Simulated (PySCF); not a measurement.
Geometry relaxation, with input and output: Si$_{4}$H$_{10}$O$_{2}$

System: Si$_{4}$H$_{10}$O$_{2}$, SMILES [SiH3]O[SiH]([SiH3])O[SiH3].
Method: PBE0-D3(BJ)/def2-SVP geometry optimisation, gas phase (PySCF 2.14.0).

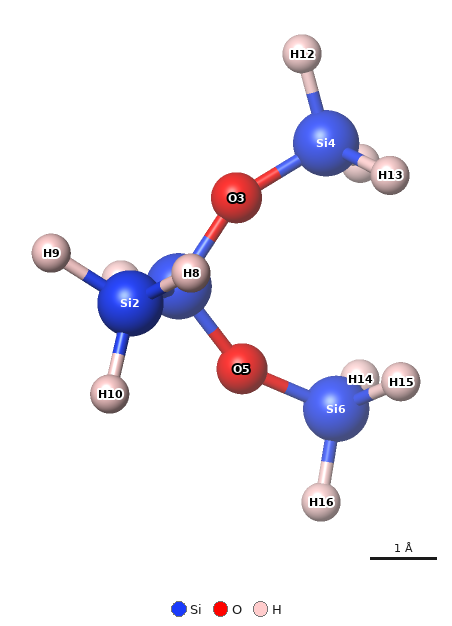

The input geometry (ball-and-stick view, seen at a tilt; atoms are numbered from 1 in the order of the input). Bond lengths as drawn: H–Si 1.43 to 1.52 Å, O–Si 1.62 to 1.63 Å and Si–Si 2.31 Å.

The input:
```
{"job": {"xc": "PBE0", "basis": "def2-SVP", "d3": "d3bj", "grid": 2, "kind": "geom", "shake": 0.01}, "charge": 0, "multiplicity": 1}
Si     0.582731    -0.816134    -0.621792
Si    -0.384069    -0.290618    -2.655540
O      1.289130     0.538760    -0.074238
Si     1.500177     1.738415     1.009213
O     -0.633011    -1.214901     0.387463
Si    -1.486736    -0.980650     1.751814
H      1.570191    -1.850285    -0.459439
H     -0.911499     1.080766    -2.770667
H      0.600105    -0.401579    -3.722510
H     -1.487075    -1.187895    -2.999768
H      1.702398     1.160422     2.345140
H      2.618334     2.485769     0.510720
H      0.207631     2.538688     0.998095
H     -0.622454    -1.170349     2.916634
H     -2.041182     0.358392     1.736996
H     -2.516123    -2.000117     1.670023
```

The first line tells a small driver script what to run in PySCF; the rest is the geometry in Å.

Command:
```bash
OMP_NUM_THREADS=1 python <driver script> task.json out
```

The program's output:
```
step   0  E = -1313.42588651  max force = 0.027830
step   1  E = -1313.43924449  max force = 0.006754
step   2  E = -1313.43988305  max force = 0.002248
step   3  E = -1313.43999737  max force = 0.000541
step   4  E = -1313.44009384  max force = 0.001169
step   5  E = -1313.44029072  max force = 0.002885
step   6  E = -1313.44026121  max force = 0.004885
step   7  E = -1313.44060417  max force = 0.002687
step   8  E = -1313.44071375  max force = 0.001591
step   9  E = -1313.44085276  max force = 0.000947
step  10  E = -1313.44087521  max force = 0.000801
step  11  E = -1313.44090484  max force = 0.000423
step  12  E = -1313.44091086  max force = 0.000374
optimisation converged
```

Trajectory as extended XYZ (Å, eV, eV/Å), 13 frames, from step=0 to step=12:
```
16
Properties=species:S:1:pos:R:3:forces:R:3 step=0 energy=-35740.13881
Si    0.5827   -0.8161   -0.6218   -0.4663   0.2834   0.0338
Si   -0.3841   -0.2906   -2.6555    0.0393  -0.0594  -0.1344
O     1.2891    0.5388   -0.0742    0.4835   0.1823  -0.3584
Si    1.5002    1.7384    1.0092   -1.4311   0.1635   0.0231
O    -0.6330   -1.2149    0.3875   -0.0459  -0.3219  -0.4657
Si   -1.4867   -0.9807    1.7518    0.0174  -0.3410  -0.0425
H     1.5702   -1.8503   -0.4594    0.7005  -0.8941  -0.3785
H    -0.9115    1.0808   -2.7707   -0.1116   0.4425   0.3112
H     0.6001   -0.4016   -3.7225    0.6147  -0.1070  -0.6072
H    -1.4871   -1.1879   -2.9998   -0.4681  -0.4805  -0.0495
H     1.7024    1.1604    2.3451    0.1826  -0.0193   0.4813
H     2.6183    2.4858    0.5107    0.8920   0.8012  -0.0692
H     0.2076    2.5387    0.9981    0.4800   0.0154   0.1877
H    -0.6224   -1.1704    2.9166    0.2584  -0.0351   0.5838
H    -2.0412    0.3584    1.7370   -0.4078   0.8084   0.1617
H    -2.5161   -2.0001    1.6700   -0.7377  -0.4383   0.3227
16
Properties=species:S:1:pos:R:3:forces:R:3 step=1 energy=-35740.50230
Si    0.5766   -0.8168   -0.6366   -0.2239   0.2809   0.3440
Si   -0.3649   -0.3276   -2.7172    0.0444  -0.0373  -0.1412
O     1.2997    0.5694   -0.0959    0.1053   0.0466  -0.0141
Si    1.5229    1.7953    0.9973   -0.3473  -0.2151  -0.0722
O    -0.6629   -1.2379    0.3776   -0.0340  -0.0191   0.0034
Si   -1.5464   -1.0307    1.7658    0.1720  -0.0820  -0.1967
H     1.5858   -1.8965   -0.5755    0.1252  -0.1828  -0.1355
H    -0.8844    1.0716   -2.7367   -0.0455   0.0517   0.1058
H     0.6470   -0.4373   -3.8029    0.1437  -0.0121  -0.1018
H    -1.4796   -1.2589   -3.0456   -0.0952  -0.0854   0.0179
H     1.7728    1.2305    2.3543    0.0520  -0.0007   0.0623
H     2.6717    2.6092    0.5544    0.2018   0.1505  -0.0358
H     0.2889    2.6374    1.0545    0.0451   0.0329   0.0143
H    -0.6818   -1.2261    2.9616    0.0477  -0.0114   0.0927
H    -2.1175    0.3390    1.8004   -0.0766   0.1627   0.0254
H    -2.6395   -2.0318    1.7667   -0.1147  -0.0793   0.0314
16
Properties=species:S:1:pos:R:3:forces:R:3 step=2 energy=-35740.51967
Si    0.5670   -0.8065   -0.6313   -0.0628   0.0824   0.1156
Si   -0.3591   -0.3349   -2.7286    0.0315  -0.0355  -0.1108
O     1.2964    0.5789   -0.0958    0.0336  -0.0072   0.0035
Si    1.5234    1.8041    0.9957   -0.0529  -0.0404  -0.0089
O    -0.6740   -1.2376    0.3765    0.0095   0.0067  -0.0049
Si   -1.5542   -1.0408    1.7667    0.0312  -0.0065  -0.0181
H     1.5820   -1.8973   -0.6045   -0.0058  -0.0226  -0.0445
H    -0.8996    1.0601   -2.7218   -0.0241  -0.0065   0.0336
H     0.6708   -0.4307   -3.8115    0.0039   0.0098   0.0236
H    -1.4691   -1.2840   -3.0522    0.0065  -0.0042   0.0110
H     1.7815    1.2425    2.3565    0.0133   0.0026  -0.0026
H     2.6895    2.6182    0.5555    0.0125   0.0098   0.0072
H     0.3049    2.6659    1.0605    0.0097   0.0047  -0.0077
H    -0.6878   -1.2548    2.9651   -0.0039  -0.0015  -0.0008
H    -2.1200    0.3408    1.8234   -0.0021   0.0020   0.0024
H    -2.6634   -2.0352    1.7681    0.0001   0.0066   0.0014
16
Properties=species:S:1:pos:R:3:forces:R:3 step=3 energy=-35740.52278
Si    0.5590   -0.7986   -0.6334   -0.0042   0.0133   0.0057
Si   -0.3560   -0.3405   -2.7414    0.0076  -0.0095  -0.0187
O     1.2925    0.5830   -0.0953    0.0179  -0.0171  -0.0074
Si    1.5164    1.8036    1.0006    0.0171   0.0150   0.0114
O    -0.6794   -1.2326    0.3744    0.0039   0.0047  -0.0116
Si   -1.5483   -1.0386    1.7712   -0.0044   0.0114   0.0278
H     1.5733   -1.8928   -0.6234   -0.0205   0.0022  -0.0037
H    -0.9209    1.0453   -2.7234   -0.0176  -0.0112  -0.0025
H     0.6858   -0.4189   -3.8143   -0.0075   0.0142   0.0231
H    -1.4514   -1.3062   -3.0673    0.0182  -0.0005  -0.0025
H     1.7647    1.2384    2.3621   -0.0026  -0.0011  -0.0061
H     2.6936    2.6134    0.5748   -0.0175  -0.0132   0.0075
H     0.3057    2.6759    1.0571   -0.0038  -0.0007  -0.0060
H    -0.6781   -1.2748    2.9632   -0.0048  -0.0014  -0.0098
H    -2.0972    0.3502    1.8456    0.0088  -0.0147  -0.0022
H    -2.6714   -2.0179    1.7718    0.0095   0.0087  -0.0050
16
Properties=species:S:1:pos:R:3:forces:R:3 step=4 energy=-35740.52541
Si    0.5503   -0.7906   -0.6389    0.0364  -0.0321  -0.0601
Si   -0.3536   -0.3454   -2.7562   -0.0187   0.0161   0.0580
O     1.2883    0.5858   -0.0953    0.0163  -0.0117  -0.0214
Si    1.5031    1.8013    1.0073    0.0372   0.0407   0.0208
O    -0.6850   -1.2254    0.3707   -0.0176  -0.0012  -0.0143
Si   -1.5344   -1.0332    1.7794   -0.0149   0.0141   0.0443
H     1.5621   -1.8881   -0.6421   -0.0198   0.0092   0.0227
H    -0.9576    1.0241   -2.7334   -0.0097  -0.0112  -0.0240
H     0.7041   -0.3937   -3.8135   -0.0038   0.0159   0.0074
H    -1.4212   -1.3378   -3.0928    0.0207  -0.0053  -0.0130
H     1.7214    1.2303    2.3714   -0.0128  -0.0026  -0.0035
H     2.6974    2.6004    0.6088   -0.0221  -0.0183   0.0021
H     0.3017    2.6873    1.0405   -0.0066  -0.0032  -0.0010
H    -0.6586   -1.3107    2.9581   -0.0032  -0.0023  -0.0087
H    -2.0474    0.3675    1.8822    0.0103  -0.0134  -0.0029
H    -2.6821   -1.9832    1.7761    0.0082   0.0053  -0.0066
16
Properties=species:S:1:pos:R:3:forces:R:3 step=5 energy=-35740.53077
Si    0.5332   -0.7769   -0.6512    0.0864  -0.0894  -0.1295
Si   -0.3500   -0.3514   -2.7827   -0.0584   0.0467   0.1484
O     1.2811    0.5889   -0.0963    0.0179   0.0026  -0.0398
Si    1.4683    1.7992    1.0168    0.0451   0.0595   0.0274
O    -0.6984   -1.2104    0.3617   -0.0583  -0.0075  -0.0152
Si   -1.4981   -1.0251    1.8003   -0.0134   0.0088   0.0534
H     1.5382   -1.8812   -0.6742   -0.0108   0.0151   0.0563
H    -1.0472    0.9730   -2.7584    0.0052  -0.0063  -0.0430
H     0.7409   -0.3204   -3.8039    0.0040   0.0178  -0.0205
H    -1.3420   -1.4074   -3.1531    0.0227  -0.0139  -0.0250
H     1.5916    1.2223    2.3902   -0.0251  -0.0030   0.0015
H     2.7084    2.5605    0.6919   -0.0168  -0.0182  -0.0072
H     0.2963    2.7229    0.9773   -0.0085  -0.0034   0.0062
H    -0.6173   -1.4195    2.9406   -0.0010  -0.0045  -0.0033
H    -1.9050    0.4024    1.9793    0.0097  -0.0043  -0.0023
H    -2.7115   -1.8884    1.7839    0.0014  -0.0002  -0.0072
16
Properties=species:S:1:pos:R:3:forces:R:3 step=6 energy=-35740.52996
Si    0.4919   -0.7495   -0.6755    0.1464  -0.1806  -0.2167
Si   -0.3424   -0.3551   -2.8326   -0.1265   0.0802   0.2512
O     1.2675    0.5894   -0.0957    0.0209   0.0162  -0.0609
Si    1.3753    1.8050    1.0231    0.0638   0.0671   0.0560
O    -0.7390   -1.1703    0.3424   -0.1051  -0.0089  -0.0131
Si   -1.4018   -1.0231    1.8544   -0.0243   0.0074   0.0563
H     1.4750   -1.8736   -0.7316    0.0153   0.0271   0.1087
H    -1.2575    0.8292   -2.8228    0.0321   0.0132  -0.0576
H     0.8015   -0.1102   -3.7587    0.0142   0.0231  -0.0702
H    -1.1172   -1.5468   -3.2944    0.0264  -0.0244  -0.0367
H     1.2049    1.2480    2.3998   -0.0122   0.0166  -0.0064
H     2.7211    2.4364    0.9185   -0.0007  -0.0095  -0.0256
H     0.3263    2.8353    0.7689   -0.0228  -0.0033   0.0164
H    -0.5674   -1.7428    2.8614    0.0066  -0.0063   0.0070
H    -1.4782    0.4202    2.2358   -0.0195  -0.0071  -0.0031
H    -2.7718   -1.6036    1.8290   -0.0146  -0.0108  -0.0054
16
Properties=species:S:1:pos:R:3:forces:R:3 step=7 energy=-35740.53930
Si    0.5173   -0.7674   -0.6587    0.0854  -0.0934  -0.1179
Si   -0.3481   -0.3492   -2.7972   -0.0595   0.0369   0.1382
O     1.2792    0.5883   -0.0972    0.0013   0.0095  -0.0219
Si    1.4321    1.8077    1.0130    0.0217   0.0400   0.0030
O    -0.7186   -1.1962    0.3527   -0.0536   0.0153  -0.0081
Si   -1.4601   -1.0315    1.8260   -0.0024  -0.0115   0.0222
H     1.5145   -1.8781   -0.6874   -0.0008   0.0071   0.0580
H    -1.1661    0.9037   -2.7785    0.0124   0.0034  -0.0248
H     0.7714   -0.1965   -3.7747    0.0074   0.0173  -0.0336
H    -1.2226   -1.4838   -3.2251    0.0145  -0.0160  -0.0255
H     1.4137    1.2474    2.3983   -0.0237  -0.0040   0.0075
H     2.7301    2.5017    0.7820    0.0008  -0.0050  -0.0097
H     0.3136    2.7849    0.8631   -0.0056  -0.0031   0.0105
H    -0.5995   -1.5943    2.9087    0.0024  -0.0041   0.0033
H    -1.7113    0.4135    2.1119    0.0072   0.0123   0.0009
H    -2.7569   -1.7615    1.7854   -0.0074  -0.0045  -0.0021
16
Properties=species:S:1:pos:R:3:forces:R:3 step=8 energy=-35740.54228
Si    0.5196   -0.7723   -0.6579    0.0601  -0.0641  -0.0727
Si   -0.3486   -0.3458   -2.7917   -0.0357   0.0153   0.0818
O     1.2816    0.5845   -0.0980    0.0017   0.0106  -0.0096
Si    1.4265    1.8114    1.0058    0.0087   0.0216  -0.0047
O    -0.7208   -1.1969    0.3513   -0.0416   0.0181  -0.0055
Si   -1.4550   -1.0364    1.8292    0.0021  -0.0105   0.0079
H     1.5162   -1.8832   -0.6773   -0.0010   0.0027   0.0396
H    -1.1870    0.8931   -2.7692    0.0075   0.0033  -0.0065
H     0.7702   -0.1631   -3.7663    0.0026   0.0143  -0.0224
H    -1.1989   -1.4924   -3.2372    0.0093  -0.0092  -0.0190
H     1.3771    1.2616    2.3947   -0.0149  -0.0019   0.0052
H     2.7344    2.4911    0.7905    0.0025  -0.0016  -0.0058
H     0.3187    2.7967    0.8304   -0.0029  -0.0012   0.0073
H    -0.6048   -1.6336    2.9017    0.0015  -0.0032   0.0031
H    -1.6724    0.4101    2.1352    0.0050   0.0091   0.0019
H    -2.7683   -1.7363    1.7813   -0.0050  -0.0031  -0.0006
16
Properties=species:S:1:pos:R:3:forces:R:3 step=9 energy=-35740.54606
Si    0.5269   -0.7877   -0.6537   -0.0040   0.0092   0.0234
Si   -0.3476   -0.3383   -2.7757    0.0203  -0.0247  -0.0487
O     1.2897    0.5726   -0.0996   -0.0004  -0.0029   0.0205
Si    1.4083    1.8243    0.9809   -0.0099  -0.0130  -0.0144
O    -0.7286   -1.1973    0.3464   -0.0019   0.0233  -0.0006
Si   -1.4396   -1.0526    1.8385    0.0034  -0.0060  -0.0147
H     1.5198   -1.9009   -0.6471    0.0002  -0.0033   0.0010
H    -1.2513    0.8524   -2.7266   -0.0059   0.0005   0.0279
H     0.7635   -0.0541   -3.7375   -0.0072   0.0042   0.0044
H    -1.1215   -1.5154   -3.2792   -0.0052   0.0070  -0.0016
H     1.2619    1.3123    2.3776    0.0103   0.0036  -0.0017
H     2.7456    2.4599    0.8194    0.0025   0.0058   0.0018
H     0.3391    2.8340    0.7228    0.0012   0.0008  -0.0017
H    -0.6298   -1.7611    2.8740    0.0008   0.0004   0.0012
H    -1.5460    0.3909    2.2120   -0.0048  -0.0035   0.0008
H    -2.8019   -1.6503    1.7699    0.0005  -0.0014   0.0022
16
Properties=species:S:1:pos:R:3:forces:R:3 step=10 energy=-35740.54667
Si    0.5306   -0.7909   -0.6507   -0.0070   0.0105   0.0168
Si   -0.3464   -0.3387   -2.7714    0.0189  -0.0198  -0.0412
O     1.2919    0.5713   -0.0989   -0.0014  -0.0095   0.0216
Si    1.4138    1.8263    0.9771   -0.0091  -0.0070  -0.0154
O    -0.7274   -1.1993    0.3467    0.0015   0.0248  -0.0004
Si   -1.4462   -1.0554    1.8350    0.0040  -0.0091  -0.0103
H     1.5240   -1.9035   -0.6390   -0.0003  -0.0031  -0.0007
H    -1.2473    0.8537   -2.7090   -0.0058  -0.0011   0.0217
H     0.7599   -0.0508   -3.7374   -0.0057   0.0039   0.0052
H    -1.1262   -1.5108   -3.2776   -0.0036   0.0062   0.0008
H     1.2792    1.3188    2.3766    0.0074   0.0005  -0.0005
H     2.7477    2.4663    0.8044    0.0010   0.0040   0.0019
H     0.3396    2.8318    0.7233    0.0010   0.0004  -0.0015
H    -0.6372   -1.7572    2.8758    0.0003   0.0010   0.0005
H    -1.5629    0.3881    2.2054   -0.0022  -0.0012   0.0000
H    -2.8047   -1.6611    1.7617    0.0012  -0.0005   0.0014
16
Properties=species:S:1:pos:R:3:forces:R:3 step=11 energy=-35740.54748
Si    0.5378   -0.7984   -0.6444   -0.0093   0.0072  -0.0022
Si   -0.3418   -0.3395   -2.7634    0.0100  -0.0039  -0.0131
O     1.2966    0.5664   -0.0961    0.0020  -0.0187   0.0217
Si    1.4201    1.8320    0.9666   -0.0041   0.0055  -0.0111
O    -0.7278   -1.2006    0.3457    0.0057   0.0208  -0.0008
Si   -1.4558   -1.0628    1.8297    0.0023  -0.0093  -0.0005
H     1.5305   -1.9114   -0.6199   -0.0019  -0.0015  -0.0034
H    -1.2551    0.8416   -2.6639   -0.0038  -0.0030   0.0028
H     0.7531   -0.0181   -3.7312   -0.0019   0.0023   0.0045
H    -1.1153   -1.5077   -3.2868   -0.0007   0.0012   0.0033
H     1.2928    1.3393    2.3718    0.0027  -0.0022   0.0003
H     2.7522    2.4734    0.7830   -0.0021   0.0010   0.0004
H     0.3436    2.8333    0.7060   -0.0004  -0.0010   0.0001
H    -0.6567   -1.7746    2.8717   -0.0001   0.0016  -0.0009
H    -1.5693    0.3785    2.2089   -0.0001   0.0002  -0.0012
H    -2.8163   -1.6626    1.7445    0.0017  -0.0002   0.0001
16
Properties=species:S:1:pos:R:3:forces:R:3 step=12 energy=-35740.54764
Si    0.5384   -0.7994   -0.6433   -0.0045   0.0025  -0.0100
Si   -0.3393   -0.3393   -2.7630    0.0015   0.0022   0.0016
O     1.2974    0.5646   -0.0940    0.0063  -0.0169   0.0193
Si    1.4205    1.8333    0.9647   -0.0019   0.0077  -0.0081
O    -0.7296   -1.1989    0.3446    0.0015   0.0155  -0.0005
Si   -1.4576   -1.0649    1.8288    0.0010  -0.0070   0.0016
H     1.5298   -1.9135   -0.6161   -0.0017  -0.0008  -0.0023
H    -1.2631    0.8328   -2.6534   -0.0019  -0.0018  -0.0038
H     0.7531   -0.0014   -3.7275   -0.0001   0.0015   0.0017
H    -1.1041   -1.5099   -3.2936    0.0013  -0.0013   0.0016
H     1.2938    1.3446    2.3714    0.0009  -0.0014   0.0003
H     2.7525    2.4747    0.7799   -0.0022   0.0005  -0.0009
H     0.3441    2.8338    0.7007   -0.0015  -0.0011   0.0012
H    -0.6622   -1.7850    2.8678    0.0003   0.0011  -0.0004
H    -1.5649    0.3752    2.2146   -0.0002   0.0002  -0.0010
H    -2.8207   -1.6580    1.7403    0.0011  -0.0008  -0.0001
```

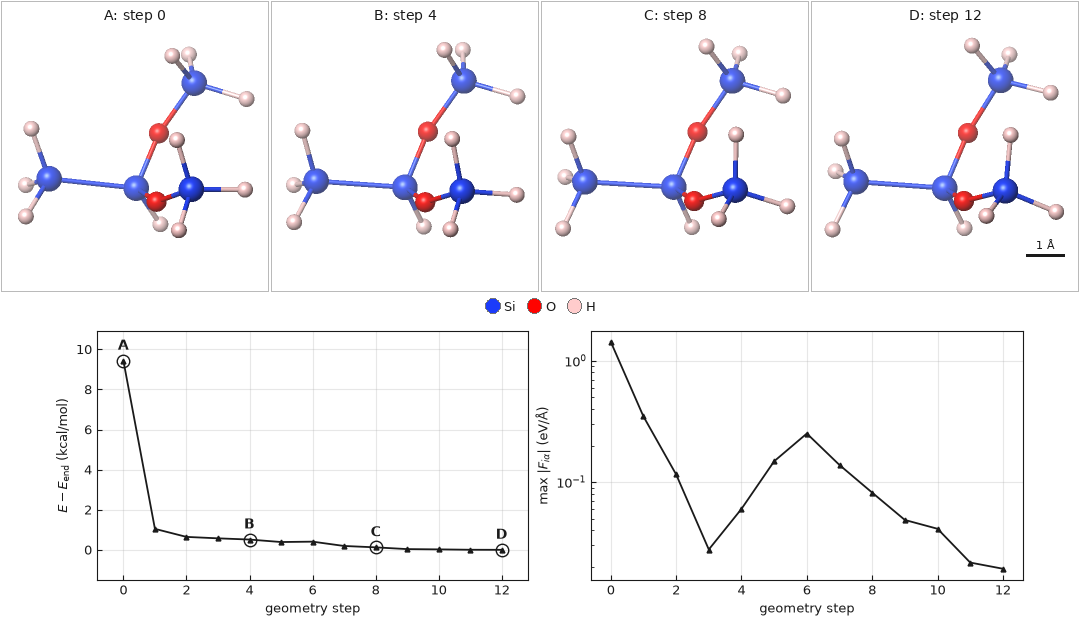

Frames of the relaxation (ball-and-stick view, seen at a tilt) above the curves, on which the letters mark them (steps are counted from 0).

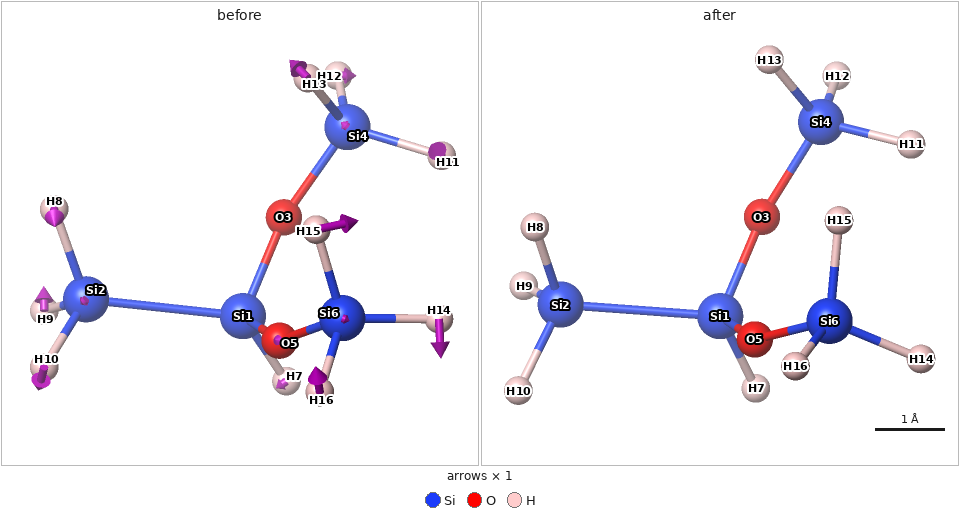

Before (left) and after (right) the relaxation, at one scale (ball-and-stick view, seen at a tilt). The pink arrows give the displacements, at true length. After 12 geometry steps the energy has fallen by 9.43 kcal/mol. The largest force component goes from 1.4 to 0.019 eV/Å. The largest move after the best rigid fit is that of H15, 0.70 Å. Largest moves by element: H 0.70 Å, Si 0.12 Å, O 0.11 Å. Among the contacts that change: Si4–H12 1.434 → 1.490 Å, Si1–H7 1.439 → 1.492 Å, Si6–H15 1.449 → 1.495 Å, Si2–H10 1.463 → 1.496 Å. Among the angles that change: Si2–Si1–H7 123.3° → 114.4°, Si1–Si2–H8 115.5° → 108.6°, O5–Si6–H16 102.9° → 108.4°. (Atoms are counted from 1 in the order of the input.)

Key numbers:

- outcome: converged
- total energy: −1313.440911 hartree
- dipole moment: 0.77 D
- point group: C1
- hardware: 1 CPU thread, shared host
- wall time: 3.7 min
- peak memory: 0.83 GiB

Hardware used: one thread of Arm Neoverse V1. The machine was shared with other jobs.
